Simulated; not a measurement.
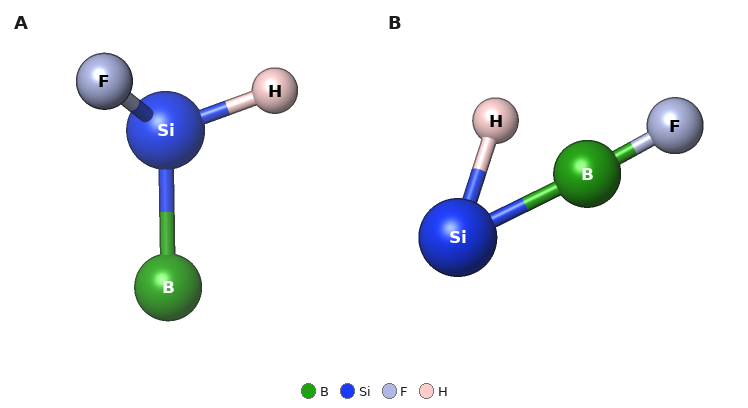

2 stationary structures of one formula. State: neutral, doublet. Geometries: PBE0-D4/def2-TZVP. Electronic energies: PBE0-D4/def2-TZVPP, without zero-point energy. No frequency run is at hand to confirm each as a minimum.

### Which structure is the most stable?

B is lowest; A lies 2.392 eV above it (C1).

Give E(B) − E(A) in eV at these levels too: PBE0-D4/def2-TZVP; UHF-CCSD(T) (frozen core)/def2-TZVPP; PBE0-D4/def2-TZVPP; PBE-D4/def2-TZVPP; r2SCAN-D4/def2-TZVPP; ωB97M-V/def2-TZVPP; B3LYP-D4/def2-TZVPP.

```json
{"level": "PBE0-D4/def2-TZVP", "E(B) − E(A) (eV)": "−2.392"}
{"level": "UHF-CCSD(T) (frozen core)/def2-TZVPP", "E(B) − E(A) (eV)": "−2.168"}
{"level": "PBE0-D4/def2-TZVPP", "E(B) − E(A) (eV)": "−2.392"}
{"level": "PBE-D4/def2-TZVPP", "E(B) − E(A) (eV)": "−2.397"}
{"level": "r2SCAN-D4/def2-TZVPP", "E(B) − E(A) (eV)": "−2.322"}
{"level": "ωB97M-V/def2-TZVPP", "E(B) − E(A) (eV)": "−2.435"}
{"level": "B3LYP-D4/def2-TZVPP", "E(B) − E(A) (eV)": "−2.235"}
```

The determinant isn't a pure spin state (⟨S²⟩ up to 1.34).

Run times: 14 timed runs behind this (inputs of 4 atoms) took 1.4 to 71 s of wall time each (median 6.5 s), on 2 threads of Arm Neoverse V2. For example: B3LYP-D4/def2-TZVPP (2 runs), 1.8 to 5.5 s each; PBE0-D4/def2-TZVP relaxation, 71 s. This isn't a like-for-like benchmark. The hosts were shared, and the program was a development build.
